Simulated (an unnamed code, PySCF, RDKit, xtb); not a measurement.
# CH7BSiSn: from the formula to a structure, part 2 of 3

Given the formula CH7BSiSn and nothing else, which arrangement of the atoms is the most stable in the gas at 298.15 K, and what are its properties?

xtb, the unnamed code and PySCF; isolated molecules. The steps go on from the part before.

## 6. The relaxed candidates

| label | spin | r2SCAN-D4/def2-SVP (kcal/mol) | PBE0-D3(BJ)/def2-SVP, relaxed (kcal/mol) | time | note |
| --- | --- | --- | --- | --- | --- |
| c835a | singlet | 0.0 | 0.0 | 36 s | rearranged to [H]1[BH][CH2][SiH2][SnH]1 ‡ |
| c458a | singlet | 3.5 | 1.5 | 92 s | rearranged to [CH3][BH]1[H][Sn][SiH2]1 ‡ |
| c703a | singlet | 13.4 | 6.5 | 40 s | rearranged to [H]1[BH2][SiH]23[H][Sn]12[CH2]3 ‡ |
| c839a | singlet | 5.4 | 7.5 | 55 s | same minimum as c909b |
| c909b | singlet | 4.5 | 7.5 | 36 s | rearranged to [BH2][CH]1[SiH2][H][SnH]1 ‡ |
| c151a | singlet | 10.1 | 18.5 | 47 s |  |

‡ marks the bonded skeleton alone, with all bonds drawn single: no Lewis structure was assigned that passes a check against the bond lengths.

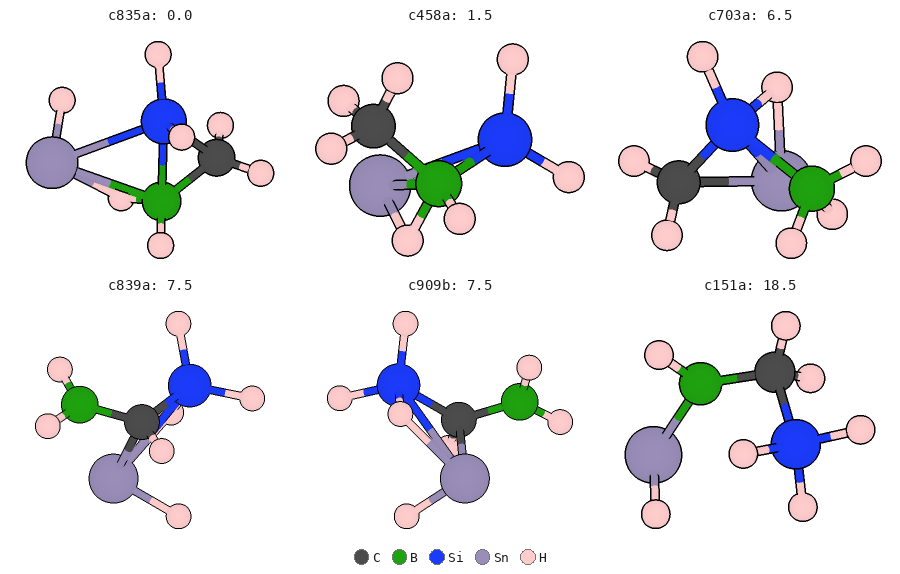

The relaxed structures, with energies at PBE0-D3(BJ)/def2-SVP in kcal/mol.

## 7. Harmonic analysis of the finalists

The lowest few in one piece go on as finalists (c151a drops out). Harmonic vibrations at PBE0-D3(BJ)/def2-SVP test each finalist and give the zero-point energy and the thermal terms. The first, c835a:

The input, input.yaml:

```yaml
crystal:
  periodic: [false, false, false]
  atoms:
    - {symbol: C, position_ang: [-0.129892, -1.957635, -0.651324]}
    - {symbol: B, position_ang: [0.278866, -0.905929, -1.698887]}
    - {symbol: Si, position_ang: [-0.065019, -0.313113, 0.363740]}
    - {symbol: Sn, position_ang: [1.800332, 1.088299, -1.112065]}
    - {symbol: H, position_ang: [-0.539040, -0.326142, -2.374648]}
    - {symbol: H, position_ang: [1.486971, -0.803747, -2.035441]}
    - {symbol: H, position_ang: [2.909204, 0.057477, -0.163103]}
    - {symbol: H, position_ang: [-1.123600, -2.415426, -0.711483]}
    - {symbol: H, position_ang: [0.638317, -2.627093, -0.244958]}
    - {symbol: H, position_ang: [-1.403244, 0.311399, 0.544833]}
    - {symbol: H, position_ang: [0.659764, -0.513931, 1.648247]}
basis:
  gaussian: {orbitals: def2-SVP}
phonons: {}
scf: {lower_state_search: off}
hamiltonian: {xc: pbe0, dispersion: d3bj}
```

Launch:

```bash
$ dft run input.yaml --threads 2 --pin off --max-ram 4350MiB --events-out events.jsonl --progress --plain --runs-dir runs
```

Log, shortened:

```text
Warning: RAYON_NUM_THREADS=2 ignored (pool sized by the plan → 2); use --threads N
Functional definition: PBE0
  name "PBE0"
[...]
1256 factors; integrals over basis functions are off by at most 4.0e-4 eV
[...]
mean field -15526.33339267 eV, -570.5822280538 hartree, gradient 6.3e-6 eV, S^2 0.000000; 0 other end points of the search recorded, 0 dependent functions left out
[...]
Atom 10 at     0.659764    -0.513931     1.648247 Å, force     0.000466     0.000003     0.000354 eV/Å
Dipole moment:    -0.057074    -0.005641     0.126233 e Å
Vibrations: 133.56 195.84 244.92 364.50 435.53 459.22 484.96 544.36 586.81 636.98 656.04 763.93 855.59 904.44 917.94 986.43 1013.85 1096.56 1171.90 1400.41 1706.00 2236.21 2247.24 2268.85 2621.24 3130.86 3225.64 cm⁻¹, zero-point energy 1.939721 eV
Checks for a lower state left out: stability, starts, cluster_reference, orbital_swaps, neighbouring_geometries, increment
```

It took 2.1 min on 2 threads of Arm Neoverse V2, shared host.

## 8. Zero-point energy and free-energy terms

At 298.15 K and 1 atm, ideal gas, rigid rotor and harmonic oscillator:

```
label                             SMILES     spin  point group  lowest mode (cm⁻¹)  zero-point (kcal/mol)  G − E (kcal/mol)
c835a        [H]1[BH][CH2][SiH2][SnH]1 ‡  singlet           C1                 134                   44.7              24.7
c458a         [CH3][BH]1[H][Sn][SiH2]1 ‡  singlet           C1                 159                   46.3              26.3
c703a  [H]1[BH2][SiH]23[H][Sn]12[CH2]3 ‡  singlet           C1                 200                   44.6              24.9
c909b        [BH2][CH]1[SiH2][H][SnH]1 ‡  singlet           C1                 120                   42.9              22.7
```

Chiral structures get −RT ln 2 for their mirror image.

‡ marks the bonded skeleton alone, with all bonds drawn single: no Lewis structure was assigned that passes a check against the bond lengths.

## 9. The final energy

Each finalist gets a single point at CCSD(T)/def2-SVP + MP2/def2-TZVPP - MP2/def2-SVP.

c835a, CCSD(T)/def2-SVP:

The input, input.yaml:

```yaml
crystal:
  periodic: [false, false, false]
  atoms:
    - symbol: C
      position_ang: [-0.129892, -1.957635, -0.651324]
    - symbol: B
      position_ang: [0.278866, -0.905929, -1.698887]
    - symbol: Si
      position_ang: [-0.065019, -0.313113, 0.363740]
    - symbol: Sn
      position_ang: [1.800332, 1.088299, -1.112065]
    - symbol: H
      position_ang: [-0.539040, -0.326142, -2.374648]
    - symbol: H
      position_ang: [1.486971, -0.803747, -2.035441]
    - symbol: H
      position_ang: [2.909204, 0.057477, -0.163103]
    - symbol: H
      position_ang: [-1.123600, -2.415426, -0.711483]
    - symbol: H
      position_ang: [0.638317, -2.627093, -0.244958]
    - symbol: H
      position_ang: [-1.403244, 0.311399, 0.544833]
    - symbol: H
      position_ang: [0.659764, -0.513931, 1.648247]
basis:
  gaussian:
    orbitals: def2-SVP
correlation:
  method: ccsd_t
  frozen_orbitals: {C: 1, B: 1, Si: 5, Sn: 4, H: 0}
```

Launch:

```bash
$ dft run input.yaml --threads 2 --pin off --max-ram 4350MiB --events-out events.jsonl --progress --plain --runs-dir runs
```

Log, shortened:

```text
Warning: RAYON_NUM_THREADS=2 ignored (pool sized by the plan → 2); use --threads N
Functional definition: HF
  name "HF"
[...]
1159 factors; integrals over basis functions are off by at most 1.2e-3 eV
[...]
mean field -15475.58387544 eV, -568.7172176948 hartree, gradient 2.5e-6 eV, S^2 0.000000; 0 other end points of the search recorded, 0 dependent functions left out
11 core orbitals not correlated: weight in the atoms' cores, before any rotation towards them, 1.000 or more for the frozen orbitals, at most 0.000 for the correlated occupied ones
reference -15475.58387544 eV, -568.7172176948 hartree; 16, 16 occupied and 80, 80 virtual orbitals, 1159 factors
second order -12.16233608 eV of doubles, -0.00000000 eV of singles
cycle   1  -13.23529945 eV  change    -1.1e0 eV  update   1.0e-1
[...]
cycle  10  -13.78896830 eV  change    2.1e-5 eV  update   3.1e-5
perturbative correction -0.51018183 eV, -0.0187488363 hartree
Total energy: -15489.88302556 eV, -569.2427017695 hartree
```

Wall time 8.7 s (2 threads of Arm Neoverse V2, shared host).

## 10. c835a at MP2/def2-TZVPP

The input, input.yaml:

```yaml
crystal:
  periodic: [false, false, false]
  atoms:
    - {symbol: C, position_ang: [-0.129892, -1.957635, -0.651324]}
    - {symbol: B, position_ang: [0.278866, -0.905929, -1.698887]}
    - {symbol: Si, position_ang: [-0.065019, -0.313113, 0.363740]}
    - {symbol: Sn, position_ang: [1.800332, 1.088299, -1.112065]}
    - {symbol: H, position_ang: [-0.539040, -0.326142, -2.374648]}
    - {symbol: H, position_ang: [1.486971, -0.803747, -2.035441]}
    - {symbol: H, position_ang: [2.909204, 0.057477, -0.163103]}
    - {symbol: H, position_ang: [-1.123600, -2.415426, -0.711483]}
    - {symbol: H, position_ang: [0.638317, -2.627093, -0.244958]}
    - {symbol: H, position_ang: [-1.403244, 0.311399, 0.544833]}
    - {symbol: H, position_ang: [0.659764, -0.513931, 1.648247]}
basis:
  gaussian:
    orbitals: def2-TZVPP
correlation:
  method: mp2
  frozen_orbitals: {C: 1, B: 1, Si: 5, Sn: 4, H: 0}
```

Launch:

```bash
$ dft run input.yaml --threads 2 --pin off --max-ram 4350MiB --events-out events.jsonl --progress --plain --runs-dir runs
```

Log, shortened:

```text
Warning: RAYON_NUM_THREADS=2 ignored (pool sized by the plan → 2); use --threads N
Functional definition: HF
  name "HF"
[...]
1622 factors; integrals over basis functions are off by at most 1.1e-3 eV
[...]
mean field -15480.50306532 eV, -568.8979945885 hartree, gradient 2.8e-6 eV, S^2 0.000000; 0 other end points of the search recorded, 0 dependent functions left out
11 core orbitals not correlated: weight in the atoms' cores, before any rotation towards them, 1.000 or more for the frozen orbitals, at most 0.000 for the correlated occupied ones
reference -15480.50306532 eV, -568.8979945885 hartree; 16, 16 occupied and 225, 225 virtual orbitals, 1622 factors
second order -20.22206112 eV of doubles, -0.00000000 eV of singles
Total energy: -15500.72512643 eV, -569.6411416275 hartree
```

Wall time 5.7 s (2 threads of Arm Neoverse V2, shared host); peak memory 0.69 GiB.

## 11. c458a at CCSD(T)/def2-SVP

The input, input.yaml:

```yaml
crystal:
  periodic: [false, false, false]
  atoms:
    - {symbol: C, position_ang: [1.550083, -0.987732, 0.132402]}
    - {symbol: B, position_ang: [0.705406, -1.094032, -1.266344]}
    - {symbol: Si, position_ang: [-0.842599, 0.189466, -1.151745]}
    - {symbol: Sn, position_ang: [-1.036398, -1.980095, 0.298060]}
    - {symbol: H, position_ang: [1.011977, -1.037295, 1.118044]}
    - {symbol: H, position_ang: [1.994135, 0.020420, 0.177072]}
    - {symbol: H, position_ang: [2.346037, -1.744082, 0.201105]}
    - {symbol: H, position_ang: [0.148445, -2.323193, -1.269440]}
    - {symbol: H, position_ang: [1.351210, -1.282987, -2.277937]}
    - {symbol: H, position_ang: [-1.905039, 0.330941, -2.193555]}
    - {symbol: H, position_ang: [-0.695932, 1.433915, -0.338101]}
basis:
  gaussian:
    orbitals: def2-SVP
correlation:
  method: ccsd_t
  frozen_orbitals: {C: 1, B: 1, Si: 5, Sn: 4, H: 0}
```

Launch:

```bash
$ dft run input.yaml --threads 2 --pin off --max-ram 4350MiB --events-out events.jsonl --progress --plain --runs-dir runs
```

Log, shortened:

```text
Warning: RAYON_NUM_THREADS=2 ignored (pool sized by the plan → 2); use --threads N
Functional definition: HF
  name "HF"
[...]
1164 factors; integrals over basis functions are off by at most 1.1e-3 eV
[...]
mean field -15475.32958493 eV, -568.7078726911 hartree, gradient 2.4e-6 eV, S^2 0.000000; 0 other end points of the search recorded, 0 dependent functions left out
11 core orbitals not correlated: weight in the atoms' cores, before any rotation towards them, 1.000 or more for the frozen orbitals, at most 0.000 for the correlated occupied ones
reference -15475.32958493 eV, -568.7078726911 hartree; 16, 16 occupied and 80, 80 virtual orbitals, 1164 factors
second order -12.29116159 eV of doubles, -0.00000000 eV of singles
cycle   1  -13.38581220 eV  change    -1.1e0 eV  update   1.0e-1
[...]
cycle  11  -13.92275775 eV  change   -1.9e-5 eV  update   2.7e-5
perturbative correction -0.51111275 eV, -0.0187830472 hartree
Total energy: -15489.76345544 eV, -569.2383076485 hartree
```

Run time: 8.7 s. Hardware: 2 threads of Arm Neoverse V2, shared host.

## 12. The ranking

Energies in kcal/mol from c909b; G adds the thermal terms to the CCSD(T)/def2-SVP + MP2/def2-TZVPP - MP2/def2-SVP energy.

```csv
label,SMILES,spin,PBE0-D3(BJ)/def2-SVP,HF/def2-SVP,MP2/def2-SVP,CCSD(T)/def2-SVP + MP2/def2-TZVPP - MP2/def2-SVP,G,share at equilibrium,T1
c909b,[BH2][CH]1[SiH2][H][SnH]1 ‡,singlet,0.0,0.0,0.0,0.0,0.0,89.5 %,0.013
c835a,[H]1[BH][CH2][SiH2][SnH]1 ‡,singlet,-7.5,3.0,-2.6,-0.8,1.3,10.5 %,0.013
c703a,[H]1[BH2][SiH]23[H][Sn]12[CH2]3 ‡,singlet,-1.0,15.0,4.8,2.7,4.9,< 0.1 %,0.013
c458a,[CH3][BH]1[H][Sn][SiH2]1 ‡,singlet,-6.1,8.8,0.3,1.8,5.5,< 0.1 %,0.013
```

‡ marks the bonded skeleton alone, with all bonds drawn single: no Lewis structure was assigned that passes a check against the bond lengths.

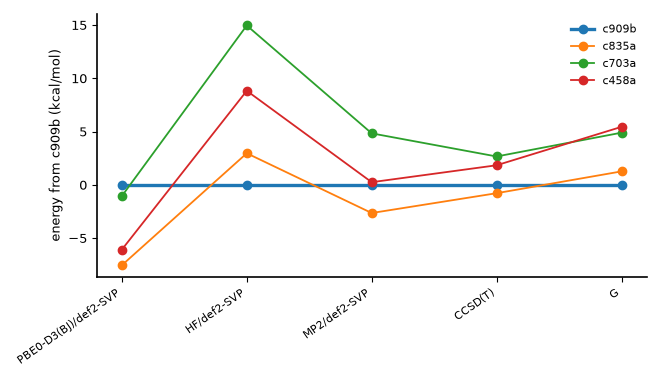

The finalists at each level, measured from c909b.

Lowest found: c909b, `[BH2][CH]1[SiH2][H][SnH]1` ‡, a singlet of point group C1. Bond lengths: C1–B2 1.508 Å, C1–Si3 1.839 Å, C1–Sn4 2.406 Å, B2–H5 1.218 Å, B2–H6 1.214 Å, Si3–H7 1.489 Å, Si3–H8 1.488 Å, C1–H9 1.097 Å, Si3–H10 1.594 Å, Sn4–H11 1.781 Å. Some angles: B2–C1–Si3 120.4°, B2–C1–Sn4 86.7°, Si3–C1–Sn4 84.7°, C1–B2–H5 119.9°, C1–B2–H6 121.9°, B2–C1–H9 121.3°, Si3–C1–H9 117.5°, Sn4–C1–H9 107.9°, C1–Si3–H7 117.0°, C1–Si3–H8 117.2°.

```xyz
11

C     1.4957   -0.9277    1.2310
B     0.1455   -1.4559    0.8158
Si    1.6321    0.6629    2.1433
Sn    1.3975    0.4641   -0.7294
H    -0.8511   -0.7773    0.9902
H     0.0191   -2.5299    0.2649
H     0.5169    1.0093    3.0673
H     2.9641    1.0088    2.7105
H     2.3975   -1.5479    1.1583
H     1.4042    1.7482    0.9988
H     3.1649    0.5472   -0.5302
```

‡ marks the bonded skeleton alone, with all bonds drawn single: no Lewis structure was assigned that passes a check against the bond lengths.

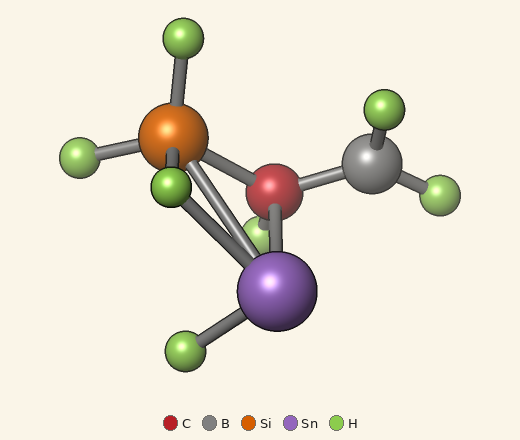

The lowest structure found, seen from a chosen angle (carbon red, boron grey, silicon orange, tin purple, hydrogen green).

## 13. Density, orbitals and dipole (PBE0/def2-TZVPD)

The input, input.yaml:

```yaml
crystal:
  periodic: [false, false, false]
  atoms:
    - symbol: C
      position_ang: [1.495714, -0.927665, 1.230984]
    - symbol: B
      position_ang: [0.145545, -1.455875, 0.815803]
    - symbol: Si
      position_ang: [1.632117, 0.662947, 2.143316]
    - symbol: Sn
      position_ang: [1.397468, 0.464133, -0.729397]
    - symbol: H
      position_ang: [-0.851113, -0.777264, 0.990217]
    - symbol: H
      position_ang: [0.019094, -2.529873, 0.264929]
    - symbol: H
      position_ang: [0.516880, 1.009336, 3.067342]
    - symbol: H
      position_ang: [2.964125, 1.008791, 2.710462]
    - symbol: H
      position_ang: [2.397492, -1.547940, 1.158322]
    - symbol: H
      position_ang: [1.404244, 1.748235, 0.998789]
    - symbol: H
      position_ang: [3.164859, 0.547226, -0.530239]
basis:
  gaussian:
    orbitals: def2-TZVPD
hamiltonian:
  xc: {name: PBE0}
output:
  forces: true
  orbitals: {seedname: orbitals}
```

Launch:

```bash
$ dft run input.yaml --threads 2 --pin off --max-ram 4350MiB --events-out events.jsonl --progress --plain --runs-dir runs
```

Log, shortened:

```text
Warning: RAYON_NUM_THREADS=2 ignored (pool sized by the plan → 2); use --threads N
Functional definition: PBE0
  name "PBE0"
[...]
1480 factors; their error is unknown
[...]
mean field -15530.94588838 eV, -570.7517341446 hartree, gradient 2.4e-5 eV, S^2 0.000000; 0 other end points of the search recorded, 0 dependent functions left out
[...]
reference -15530.94593243 eV, -570.7517357635 hartree; 27, 27 occupied and 209, 209 virtual orbitals, 1480 factors
[...]
Atom 6 at     0.516880     1.009336     3.067342 Å, force     0.102632    -0.036750    -0.074487 eV/Å
Atom 7 at     2.964125     1.008791     2.710462 Å, force    -0.121841    -0.032915    -0.035187 eV/Å
Atom 8 at     2.397492    -1.547940     1.158322 Å, force    -0.242468     0.200743     0.004779 eV/Å
Atom 9 at     1.404244     1.748235     0.998789 Å, force     0.017669    -0.083323     0.017306 eV/Å
Atom 10 at     3.164859     0.547226    -0.530239 Å, force    -0.095018    -0.000784    -0.012186 eV/Å
Dipole moment:     0.208690     0.229852    -0.035465 e Å
```

Run time: 8.1 s. Hardware: 2 threads of Arm Neoverse V2, shared host; peak memory 0.72 GiB.

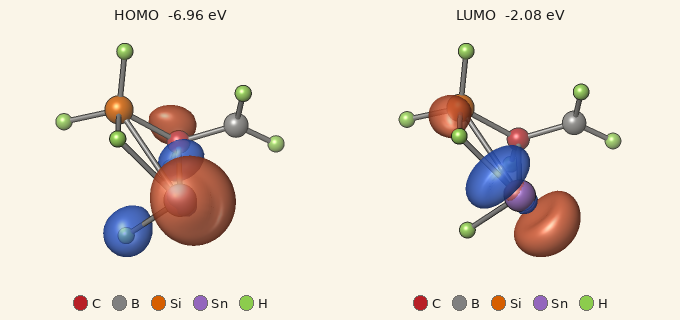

Frontier orbitals of this run, surfaces at ±0.2 Å^-3/2.

(Continued in part 3 of 3.)
